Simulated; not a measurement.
# NbI: one candidate structure, part 3 of 3

Aim: relax NbI from this start, hexagonal BN type (P6_3/mmc, No. 194), and see where it ends.

DFT PBE, scalar-relativistic, plane waves, PAW.

**4. A loose first relaxation (candidate A)**

File input.yaml:

```yaml
crystal:
  lattice:
    - [4.7063067689, 0.0, 0.0]
    - [-2.3531533845, 4.0757812199, 0.0]
    - [0.0, 0.0, 5.9601930018]
  atoms:
    - { symbol: Nb, position: [0.3333333333, 0.6666666667, 0.25] }
    - { symbol: Nb, position: [0.6666666667, 0.3333333333, 0.75] }
    - { symbol: I, position: [0.3333333333, 0.6666666667, 0.75] }
    - { symbol: I, position: [0.6666666667, 0.3333333333, 0.25] }
basis:
  ecutwfc: 420
kpoints:
  mp_grid: { grid: [6, 6, 4] }
hamiltonian:
  xc: pbe
scf:
  occupations: { method: gaussian, width: 0.1 }
  lower_state_search: "off"
output:
  forces: true
  stress: true
  eigenvalues: true
relax:
  adjacent_minimum: "off"
  f_tol: 0.04
  max_steps: 70
  cell: { stress_tol: 0.4 }
```

Launch:

```
$ dft run input.yaml --threads 1 --pin off --max-ram 2560MiB --backend cpu --events-out ev --progress --plain --runs-dir out
```

The program printed:

```text
Warning: RAYON_NUM_THREADS=1 ignored (pool sized by the plan → 1); use --threads N
Engine: dft, aarch64-unknown-linux-gnu
Pseudopotentials: kind: paw
Pseudopotential: Nb, paw, valence charge 13, recommended cutoff 420 eV (normal), Nb.paw
Pseudopotential: I, paw, valence charge 17, recommended cutoff 420 eV (normal), I.paw
Functional definition: PBE
  parameter kappa = 0.804
  parameter beta = 0.06672455060314922
  exchange = pbe_x(kappa = kappa, mu = beta*pi^2/3)
  correlation = pbe_c(beta = beta)
Crystal: 4 atoms, lattice volume = 114.328 Å³
Basis set: ecut = 420 eV, 2209 PW (Γ), exchange–correlation on 64×64×80 points (8 copies of the dense FFT grid, shifted against one another)
Bands: 36, of which v1, the nominal top of the filled ones, is band 30 counted from 1 (29 counted from 0)
Symmetry: 24 space group operations
Space group: P63/mmc (ITA 194), of the structure as read, at distance tolerance 4.9e-5 Å
k-points: 21 of 144
Non-local potential: Nb, projectors of the file, l = 0: 3, l = 1: 2, l = 2: 2, l = 3: 1
Non-local potential: I, projectors of the file, l = 0: 2, l = 1: 2, l = 2: 2, l = 3: 2
PAW form: soft (Blöchl's): semilocal exchange-correlation on the pseudo side does not see the compensation charge
PAW one-centre angular grid: Nb, 590 points (default); XC on 64 Gauss nodes
PAW one-centre angular grid: I, 590 points (default); XC on 64 Gauss nodes
Initial density: superposition of atomic densities (neutral atoms: chi_scale 0, normalization atom), corrected by the library's trained network
Initial wavefunctions: pseudopotential atomic-orbital guess
Functional: x = pbe(κ = 0.804, μ = 0.2195149727645171), c = pbe(β = 0.06672455060314922)
SCF iter   1: F=—  HF=-24125.528387 eV  |F-HF|=—  |Δ(HF+E_count)|=         —  Δρ=4.89e-3  dr2=3.07e-2  ethr=1.77e-3  ⟨swp⟩=6.4  Hψ=3405  notcnv=0
preconditioner: auto → LDOS  [insulator: Δε(μ)=0.143 eV  Ē_g=6.747 eV  σ=0.100 eV  W_gap=0.64  n_scr=22 (ndim 8)  ℏωp=17.0 eV  f_vac=0.051  D(μ)=4.64/eV (n_scr^D=40)  ε∞_Penn≈7.4  β→1.0]
SCF iter   2: F=—  HF=-24125.524746 eV  |F-HF|=—  |Δ(HF+E_count)|=   3.64e-3  Δρ=1.22e-3  dr2=1.05e-3  ethr=5.12e-5  ⟨swp⟩=2.0  Hψ=1228  notcnv=0  defer=1
SCF iter   3: F=—  HF=-24125.525109 eV  |F-HF|=—  |Δ(HF+E_count)|=   3.63e-4  Δρ=4.93e-4  dr2=2.17e-4  ethr=1.75e-6  ⟨swp⟩=2.1  Hψ=1137  notcnv=0  defer=2
SCF iter   4: F=—  HF=-24125.525095 eV  |F-HF|=—  |Δ(HF+E_count)|=   1.46e-5  Δρ=1.46e-4  dr2=1.96e-5  ethr=3.61e-7  ⟨swp⟩=2.1  Hψ=1239  notcnv=0  defer=1
SCF iter   5: F=—  HF=-24125.525117 eV  |F-HF|=—  |Δ(HF+E_count)|=   2.19e-5  Δρ=2.81e-5  dr2=3.40e-7  ethr=3.26e-8  ⟨swp⟩=2.0  Hψ=1327  notcnv=0  defer=1
SCF iter   6: F=-24125.525117 eV  HF=-24125.525117 eV  |F-HF|=1.82e-8  |Δ(HF+E_count)|=   4.22e-7  Δρ=6.00e-6  dr2=4.64e-8  ethr=1.67e-10  ⟨swp⟩=7.7  Hψ=3425  notcnv=0
SCF 1 converged in 6 iterations: F = -24125.525117 eV  dr2 = 4.64e-8
relax step   1: F+E_penalty+E_count = -24125.52511706 eV  Δ(F+E_penalty+E_count) = +0.000e0 eV  max|allowed force component| = 7.633e-17 eV/Å  Δτ_max = 0.0000 Å  P = -0.297 GPa  Ω = 114.328 Å³  (6 SCF iters, dr2 threshold 1.00e-7 eV, accepted)
Crystal: 4 atoms, lattice volume = 111.629 Å³
Basis set: ecut = 420 eV, 2197 PW (Γ), exchange–correlation on 64×64×80 points (8 copies of the dense FFT grid, shifted against one another)
Initial density: handed on by an earlier stage of this run
Initial wavefunctions: those handed on with the density
iter 1 solved again at ethr=2.76e-5 eV; its pass at ethr=3.10e-3 eV (dr2=1.66e-2 eV) is discarded
SCF iter   1: F=—  HF=-24125.565722 eV  |F-HF|=—  |Δ(HF+E_count)|=         —  Δρ=3.72e-3  dr2=1.83e-2  ethr=2.76e-5  ⟨swp⟩=2.0  Hψ=4442  notcnv=0
preconditioner: auto → LDOS  [metal: Δε(μ)=0.057 eV  Ē_g=6.772 eV  σ=0.100 eV  W_gap=0.29  n_scr=22 (ndim 8)  ℏωp=17.2 eV  f_vac=0.056  D(μ)=4.14/eV (n_scr^D=22)  β→1.0]
SCF iter   2: F=—  HF=-24125.560494 eV  |F-HF|=—  |Δ(HF+E_count)|=   5.23e-3  Δρ=1.97e-3  dr2=2.86e-3  ethr=2.76e-5  ⟨swp⟩=2.2  Hψ=1199  notcnv=0
SCF iter   3: F=—  HF=-24125.560068 eV  |F-HF|=—  |Δ(HF+E_count)|=   4.26e-4  Δρ=4.79e-4  dr2=2.36e-4  ethr=4.77e-6  ⟨swp⟩=2.0  Hψ=1387  notcnv=0
SCF iter   4: F=—  HF=-24125.560038 eV  |F-HF|=—  |Δ(HF+E_count)|=   3.04e-5  Δρ=1.11e-4  dr2=1.33e-5  ethr=3.94e-7  ⟨swp⟩=2.0  Hψ=1150  notcnv=0
SCF iter   5: F=—  HF=-24125.560041 eV  |F-HF|=—  |Δ(HF+E_count)|=   3.17e-6  Δρ=2.06e-5  dr2=5.50e-7  ethr=2.21e-8  ⟨swp⟩=2.6  Hψ=1230  notcnv=0
SCF iter   6: F=-24125.560041 eV  HF=-24125.560041 eV  |F-HF|=9.34e-9  |Δ(HF+E_count)|=   6.30e-9  Δρ=5.96e-6  dr2=2.59e-8  ethr=6.67e-10  ⟨swp⟩=7.2  Hψ=3076  notcnv=0
SCF 2 converged in 6 iterations: F = -24125.560041 eV  dr2 = 2.59e-8
relax step   2: F+E_penalty+E_count = -24125.56004079 eV  Δ(F+E_penalty+E_count) = -3.492e-2 eV  max|allowed force component| = 1.480e-16 eV/Å  Δτ_max = 0.0000 Å  P = +1.116 GPa  Ω = 111.629 Å³  energy of the carried Pulay correction = +3.158e-4 eV  (6 SCF iters, dr2 threshold 4.00e-7 eV, accepted)
Crystal: 4 atoms, lattice volume = 113.962 Å³
iter 1 solved again at ethr=7.96e-6 eV; its pass at ethr=3.10e-3 eV (dr2=4.78e-3 eV) is discarded
SCF iter   1: F=—  HF=-24125.583954 eV  |F-HF|=—  |Δ(HF+E_count)|=         —  Δρ=1.79e-3  dr2=5.32e-3  ethr=7.96e-6  ⟨swp⟩=2.0  Hψ=4193  notcnv=0
preconditioner: auto → LDOS  [metal: Δε(μ)=0.074 eV  Ē_g=6.749 eV  σ=0.100 eV  W_gap=0.36  n_scr=22 (ndim 8)  ℏωp=17.0 eV  f_vac=0.058  D(μ)=4.66/eV (n_scr^D=40)  β→1.0]
SCF iter   2: F=—  HF=-24125.582518 eV  |F-HF|=—  |Δ(HF+E_count)|=   1.44e-3  Δρ=7.61e-4  dr2=4.47e-4  ethr=7.96e-6  ⟨swp⟩=2.0  Hψ=1010  notcnv=0
SCF iter   3: F=—  HF=-24125.582508 eV  |F-HF|=—  |Δ(HF+E_count)|=   9.93e-6  Δρ=2.13e-4  dr2=6.31e-5  ethr=7.45e-7  ⟨swp⟩=2.9  Hψ=1399  notcnv=0
SCF iter   4: F=—  HF=-24125.582509 eV  |F-HF|=—  |Δ(HF+E_count)|=   1.18e-6  Δρ=6.32e-5  dr2=6.07e-6  ethr=1.05e-7  ⟨swp⟩=2.7  Hψ=1301  notcnv=0
SCF iter   5: F=-24125.582509 eV  HF=-24125.582509 eV  |F-HF|=4.78e-8  |Δ(HF+E_count)|=   3.45e-7  Δρ=1.08e-5  dr2=1.62e-7  ethr=6.67e-10  ⟨swp⟩=5.5  Hψ=3353  notcnv=0
SCF 3 converged in 5 iterations: F = -24125.582509 eV  dr2 = 1.62e-7
relax step   3: F+E_penalty+E_count = -24125.58250896 eV  Δ(F+E_penalty+E_count) = -2.247e-2 eV  max|allowed force component| = 6.476e-17 eV/Å  Δτ_max = 0.0000 Å  P = -0.472 GPa  Ω = 113.962 Å³  energy of the carried Pulay correction = +3.262e-5 eV  (5 SCF iters, dr2 threshold 4.00e-7 eV, accepted)
Crystal: 4 atoms, lattice volume = 113.205 Å³
iter 1 solved again at ethr=5.75e-7 eV; its pass at ethr=3.10e-3 eV (dr2=3.45e-4 eV) is discarded
SCF iter   1: F=—  HF=-24125.583940 eV  |F-HF|=—  |Δ(HF+E_count)|=         —  Δρ=3.85e-4  dr2=3.18e-4  ethr=5.75e-7  ⟨swp⟩=3.0  Hψ=3886  notcnv=0
preconditioner: auto → LDOS  [metal: Δε(μ)=0.071 eV  Ē_g=6.751 eV  σ=0.100 eV  W_gap=0.35  n_scr=22 (ndim 8)  ℏωp=17.1 eV  f_vac=0.058  D(μ)=4.56/eV (n_scr^D=40)  β→1.0]
SCF iter   2: F=—  HF=-24125.583869 eV  |F-HF|=—  |Δ(HF+E_count)|=   7.05e-5  Δρ=1.15e-4  dr2=1.33e-5  ethr=5.30e-7  ⟨swp⟩=2.0  Hψ=1010  notcnv=0
SCF iter   3: F=—  HF=-24125.583868 eV  |F-HF|=—  |Δ(HF+E_count)|=   1.04e-6  Δρ=4.13e-5  dr2=3.50e-6  ethr=2.22e-8  ⟨swp⟩=2.0  Hψ=1345  notcnv=0
SCF iter   4: F=—  HF=-24125.583868 eV  |F-HF|=—  |Δ(HF+E_count)|=   6.64e-7  Δρ=1.80e-5  dr2=6.03e-7  ethr=5.83e-9  ⟨swp⟩=2.0  Hψ=1341  notcnv=0
SCF iter   5: F=-24125.583868 eV  HF=-24125.583868 eV  |F-HF|=2.18e-8  |Δ(HF+E_count)|=   1.31e-7  Δρ=3.98e-6  dr2=3.29e-8  ethr=6.67e-10  ⟨swp⟩=5.8  Hψ=2875  notcnv=0
SCF 4 converged in 5 iterations: F = -24125.583868 eV  dr2 = 3.29e-8
relax step   4: F+E_penalty+E_count = -24125.58386760 eV  Δ(F+E_penalty+E_count) = -1.359e-3 eV  max|allowed force component| = 1.527e-16 eV/Å  Δτ_max = 0.0000 Å  P = -0.005 GPa  Ω = 113.205 Å³  energy of the carried Pulay correction = +1.257e-4 eV  (5 SCF iters, dr2 threshold 4.00e-7 eV, accepted)
Initial wavefunctions: pseudopotential atomic-orbital guess (no wavefunctions were taken with the density)
iter 1 solved again at ethr=1.07e-7 eV; its pass at ethr=3.10e-3 eV (dr2=6.40e-5 eV) is discarded
SCF iter   1: F=—  HF=-24125.581288 eV  |F-HF|=—  |Δ(HF+E_count)|=         —  Δρ=3.56e-4  dr2=4.39e-6  ethr=1.07e-7  ⟨swp⟩=3.8  Hψ=5465  notcnv=0
preconditioner: auto → LDOS  [metal: Δε(μ)=0.070 eV  Ē_g=6.756 eV  σ=0.100 eV  W_gap=0.35  n_scr=22 (ndim 8)  ℏωp=17.1 eV  f_vac=0.057  D(μ)=4.55/eV (n_scr^D=40)  β→1.0]
SCF iter   2: F=—  HF=-24125.583740 eV  |F-HF|=—  |Δ(HF+E_count)|=   2.45e-3  Δρ=1.40e-5  dr2=4.60e-7  ethr=7.32e-9  ⟨swp⟩=2.4  Hψ=1109  notcnv=0
SCF iter   3: F=—  HF=-24125.583740 eV  |F-HF|=—  |Δ(HF+E_count)|=   7.45e-8  Δρ=4.89e-6  dr2=6.42e-8  ethr=7.67e-10  ⟨swp⟩=2.0  Hψ=1015  notcnv=0
SCF iter   4: F=—  HF=-24125.583740 eV  |F-HF|=—  |Δ(HF+E_count)|=   8.73e-8  Δρ=1.80e-6  dr2=6.14e-9  ethr=1.07e-10  ⟨swp⟩=2.0  Hψ=968  notcnv=0
SCF iter   5: F=-24125.583740 eV  HF=-24125.583740 eV  |F-HF|=4.37e-11  |Δ(HF+E_count)|=  3.75e-10  Δρ=3.95e-7  dr2=2.15e-10  ethr=4.27e-12  ⟨swp⟩=6.1  Hψ=2883  notcnv=0
SCF 5 converged in 5 iterations: F = -24125.583740 eV  dr2 = 2.15e-10
relax step   5: F+E_penalty+E_count = -24125.58374004 eV  Δ(F+E_penalty+E_count) = +1.276e-4 eV  max|allowed force component| = 9.946e-17 eV/Å  Δτ_max = 0.0000 Å  P = -0.005 GPa  Ω = 113.205 Å³  stress off target by 5.71e-3 GPa  SCF on the basis re-selected at this cell (its energy is not comparable with the rows above)  (5 SCF iters)
basis re-selected at this cell: Δ(F+E_penalty+E_count) = +1.276e-4 eV, ΔP = -0.000 GPa vs the last step (what re-selecting the basis moved, of the pressure what is left beyond the Pulay correction that the steps carried, after the strain that the cell walked since its last selection, with what the two solves' SCF thresholds leave and, on support functions, any second-order correction that the steps lacked; it is no measure of the basis error at this ecutwfc). This SCF's stress stands 5.71e-3 GPa from its target on what of the cell is left free (relax.cell.stress_tol is 4.00e-1 GPa) and its largest allowed force component is 9.95e-17 eV/Å (relax.f_tol is 4.00e-2 eV/Å): within both
SCF converged after 5 iterations
Free energy (F): -24125.583740 eV
Harris-Foulkes:  -24125.583740 eV  (|F-HF|=4.37e-11)
Internal energy: -24125.560977 eV  (E = F + TS)
E sigma→0 (E₀):  -24125.572359 eV
Entropy (-TS):   -0.022763 eV (-5.691 meV/atom)
Fermi energy:    12.109777 eV
--- Per-component energies (eV) ---
  E_band       = -966.813698
  E_kinetic    = 1167.728126
  E_local      = -5878.280256  (includes V_loc(G=0)·N_el)
  E_nonlocal   = 67.855050
  E_hartree    = 2704.079780
  E_xc         = -602.927608
  E_vxc        = -678.111495  (∫ρ·V_xc dr)
  E_paw        = -15784.288069  (= ΣΔE_a)
  E_vpaw       = -1054.164348  (= ΣTr[D̂ρ^β])
  E_aug_tail   = 0.000005  (compensation charges beyond the density's cutoff)
  E_ewald      = -5799.728006
  E_smearing   = -0.022763  (= −TS)
  E_closure    = 0.000000  (closes the sum)
  Σ components = -24125.583740   (vs F -24125.583740, Δ=0.00e0)
--- Forces (eV/Å), atoms counted from 1 ---
  atom   1  Nb    -0.00000000     0.00000000     0.00000000
  atom   2  Nb     0.00000000    -0.00000000    -0.00000000
  atom   3  I     -0.00000000     0.00000000     0.00000000
  atom   4  I      0.00000000    -0.00000000    -0.00000000
  max |Σ_I F_I| component: 2.78e-17 eV/Å
--- Stress (GPa, compression-positive) ---
       -0.005713      -0.000000       0.000000
       -0.000000      -0.005713      -0.000000
        0.000000      -0.000000      -0.003986
  P = ⅓ Tr σ = -0.0051 GPa (-0.051 kbar)
--- Band table (eV; the first three rows and the last of 21) ---
  k-point 0: bands = ["-43.3055", "-43.3015", "-35.5493", "-35.5474", "-35.5276", "-35.5276", "-35.5259", "-35.5259", "-35.5204", "-35.5204", "-35.5203", "-35.5203", "-19.5526", "-19.4930", "-19.4441", "-19.4441", "-19.4218", "-19.4218", "-3.8575", "-3.1203", "5.4893", "5.9780", "5.9780", "6.4682", "6.4682", "8.2517", "10.5027", "10.5027", "10.9634", "12.3320", "12.3320", "12.3652", "12.8835", "13.6872", "14.0964", "14.0964"]
  k-point 1: bands = ["-43.3048", "-43.3020", "-35.5494", "-35.5480", "-35.5273", "-35.5273", "-35.5262", "-35.5262", "-35.5203", "-35.5203", "-35.5203", "-35.5203", "-19.5438", "-19.5017", "-19.4408", "-19.4408", "-19.4250", "-19.4250", "-3.7057", "-3.1716", "5.3340", "5.9957", "5.9957", "6.3242", "6.3242", "6.9005", "10.9558", "10.9558", "11.7390", "12.3545", "12.3545", "13.2463", "13.8114", "14.0511", "14.0511", "14.0532"]
  k-point 2: bands = ["-43.3033", "-43.3033", "-35.5491", "-35.5491", "-35.5268", "-35.5268", "-35.5268", "-35.5268", "-35.5203", "-35.5203", "-35.5203", "-35.5203", "-19.5226", "-19.5226", "-19.4328", "-19.4328", "-19.4328", "-19.4328", "-3.3880", "-3.3880", "5.6062", "5.6062", "6.1017", "6.1017", "6.1017", "6.1017", "11.8745", "11.8745", "11.8745", "11.8745", "12.4494", "12.4494", "14.2385", "14.2385", "14.2385", "14.2385"]
  k-point 20: bands = ["-43.3030", "-43.3030", "-35.5501", "-35.5501", "-35.5268", "-35.5268", "-35.5268", "-35.5268", "-35.5199", "-35.5199", "-35.5185", "-35.5185", "-19.5354", "-19.5354", "-19.4419", "-19.4419", "-19.4377", "-19.4377", "-3.1053", "-3.1053", "4.7963", "4.7963", "6.3144", "6.3144", "6.6732", "6.6732", "10.6898", "10.6898", "11.9269", "11.9269", "12.3246", "12.3246", "12.6261", "12.6261", "14.8023", "14.8023"]
--- Relaxed structure (4 steps of the walk, 4 accepted, 1 SCFs on fresh bases) ---
  F+E_penalty+E_count = -24125.58374004 eV   max|allowed force component| = 9.946e-17 eV/Å   (the final SCF, on the basis selected at the relaxed cell)
  cell:  # Å, volume = 113.2052 Å³
    - [4.754534930134218, 2.916338603068322e-11, 1.0448527648925489e-29]
    - [-2.3772674650923653, 4.117548032662122, 1.4749353515007411e-18]
    - [2.5227781411985937e-33, 2.156862423641389e-18, 5.782551828429926]
  atoms:
    - { symbol: Nb, position: [0.3333333333333333, 0.6666666666666665, 0.24999999999999997] }
    - { symbol: Nb, position: [0.6666666666666666, 0.33333333333333326, 0.7499999999999999] }
    - { symbol: I, position: [0.3333333333333333, 0.6666666666666665, 0.7499999999999999] }
    - { symbol: I, position: [0.6666666666666666, 0.33333333333333326, 0.24999999999999997] }
```

Wall time 25 s (1 thread of Arm Neoverse V1, shared host); peak memory 0.39 GiB.

Relaxation path:

| step | energy from step 1 (eV/cell) | largest force component (eV/Å) | pressure (GPa) | volume (Å³) |
| --- | --- | --- | --- | --- |
| 1 | 0.0000 | 0.0000 | -0.30 | 114.33 |
| 2 | -0.0349 | 0.0000 | 1.12 | 111.63 |
| 3 | -0.0574 | 0.0000 | -0.47 | 113.96 |
| 4 | -0.0588 | 0.0000 | 0.00 | 113.21 |
| 5 | -0.0586 | 0.0000 | -0.01 | 113.21 |

Step 1 is the start. Step 5 repeats the geometry before it on a plane-wave basis chosen anew for that cell, so its energy need not be comparable with the rows above.

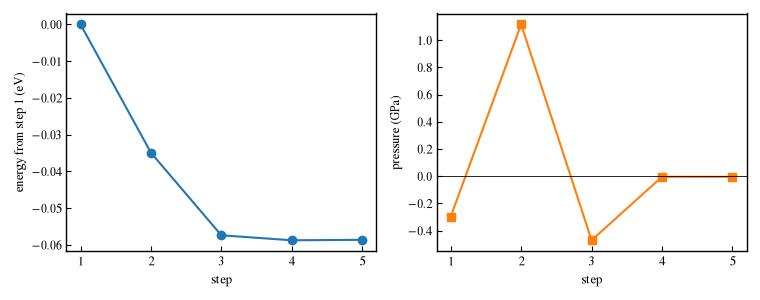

Energy and pressure along the relaxation.

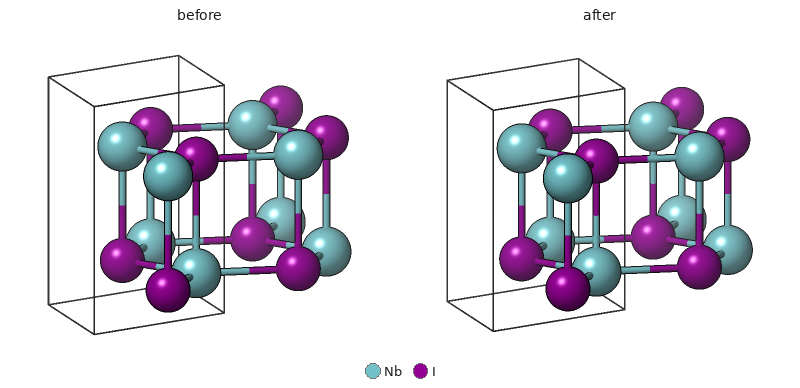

The structure before (left) and after (right) the relaxation, drawn at the same scale.

|  | before | after | change |
| --- | --- | --- | --- |
| a (Å) | 4.706 | 4.755 | +1.0 % |
| b (Å) | 4.706 | 4.755 | +1.0 % |
| c (Å) | 5.960 | 5.783 | -3.0 % |
| volume (Å³/atom) | 28.58 | 28.30 | -1.0 % |
| shortest distance (Å) | 2.717 | 2.745 | +1.0 % |
| space group (0.01 Å) | P6_3/mmc | P6_3/mmc | same |

Forces and stress were held to the start's 24 operations: a distortion of lower symmetry was not tested.

**5. Relaxing cell and atoms (candidate A)**

File input.yaml:

```yaml
crystal:
  lattice:
    - [4.7545349301, 0.0, 0.0]
    - [-2.3772674651, 4.1175480327, 0.0]
    - [0.0, 0.0, 5.7825518284]
  atoms:
    - { symbol: Nb, position: [0.3333333333, 0.6666666667, 0.25] }
    - { symbol: Nb, position: [0.6666666667, 0.3333333333, 0.75] }
    - { symbol: I, position: [0.3333333333, 0.6666666667, 0.75] }
    - { symbol: I, position: [0.6666666667, 0.3333333333, 0.25] }
basis:
  ecutwfc: 420
kpoints:
  mp_grid: { grid: [12, 12, 8] }
hamiltonian:
  xc: pbe
scf:
  occupations: { method: gaussian, width: 0.1 }
output:
  forces: true
  stress: true
  eigenvalues: true
relax:
  adjacent_minimum: "off"
  f_tol: 0.01
  max_steps: 80
  cell: { stress_tol: 0.05 }
```

Launch:

```
$ dft run input.yaml --threads 1 --pin off --max-ram 2560MiB --backend cpu --events-out ev --progress --plain --runs-dir out
```

The program printed, shortened:

```text
Warning: RAYON_NUM_THREADS=1 ignored (pool sized by the plan → 1); use --threads N
[...]
Pseudopotentials: kind: paw
Pseudopotential: Nb, paw, valence charge 13, recommended cutoff 420 eV (normal), Nb.paw
Pseudopotential: I, paw, valence charge 17, recommended cutoff 420 eV (normal), I.paw
Functional definition: PBE
[...]
Crystal: 4 atoms, lattice volume = 113.205 Å³
[...]
  cell:  # Å, volume = 113.1045 Å³
    - [4.753627465839567, 2.8861947489136518e-11, 0.0]
    - [-2.376813732944779, 4.116762145530077, 0.0]
    - [0.0, 0.0, 5.77961563703021]
  atoms:
    - { symbol: Nb, position: [0.33333333333333337, 0.6666666666666666, 0.25] }
    - { symbol: Nb, position: [0.6666666666666667, 0.33333333333333326, 0.7500000000000001] }
    - { symbol: I, position: [0.33333333333333337, 0.6666666666666666, 0.7500000000000001] }
    - { symbol: I, position: [0.6666666666666667, 0.33333333333333326, 0.25] }
```

Run time: 85 s. Hardware: 1 thread of Arm Neoverse V1, shared host; peak memory 0.56 GiB.

The steps of the relaxation:

| step | energy from step 1 (eV/cell) | largest force component (eV/Å) | pressure (GPa) | volume (Å³) |
| --- | --- | --- | --- | --- |
| 1 | 0.0000 | 0.0000 | -0.06 | 113.21 |
| 2 | 0.0000 | 0.0000 | 0.10 | 112.95 |
| 3 | 0.0000 | 0.0000 | 0.00 | 113.10 |
| 4 | 0.0000 | 0.0000 | 0.00 | 113.10 |

Step 1 is the start. Step 4 repeats the geometry before it on a plane-wave basis chosen anew for that cell, so its energy need not be comparable with the rows above. Step 2 was tried and not accepted.

|  | before | after | change |
| --- | --- | --- | --- |
| a (Å) | 4.755 | 4.754 | 0.0 % |
| b (Å) | 4.755 | 4.754 | 0.0 % |
| c (Å) | 5.783 | 5.780 | -0.1 % |
| volume (Å³/atom) | 28.30 | 28.28 | -0.1 % |
| shortest distance (Å) | 2.745 | 2.745 | 0.0 % |
| space group (0.01 Å) | P6_3/mmc | P6_3/mmc | same |

The run keeps the 24 symmetry operations of the start, so it could not have lowered the symmetry.

**6. What came out**

The summary covers parts 1 to 3.

Formation energies count from the elements, computed with the same settings in runs not shown here.

Rows marked E are candidates relaxed earlier by the same steps.

```
candidate                                  start  space group at the end  atoms  volume (Å³/atom)  energy above the lowest (meV/atom)  gap on the mesh (eV)  formation energy (eV/atom)
       E1                HCl type (Fmmm, No. 69)                   Fm-3m      2             23.86                                 0.0                  0.00                      +1.206
        A  hexagonal BN type (P6_3/mmc, No. 194)                P6_3/mmc      4             28.28                                 8.3                  0.00                      +1.214
```

**Reading.** The lowest is E1, in Fm-3m; A follows 8 meV/atom higher. The ranking holds among these candidates alone. The lowest formation energy here, +1.21 eV/atom, is positive, so the elements lie lower than the structures tried; another structure of the compound can lie lower. Spin-orbit coupling is left out for I.
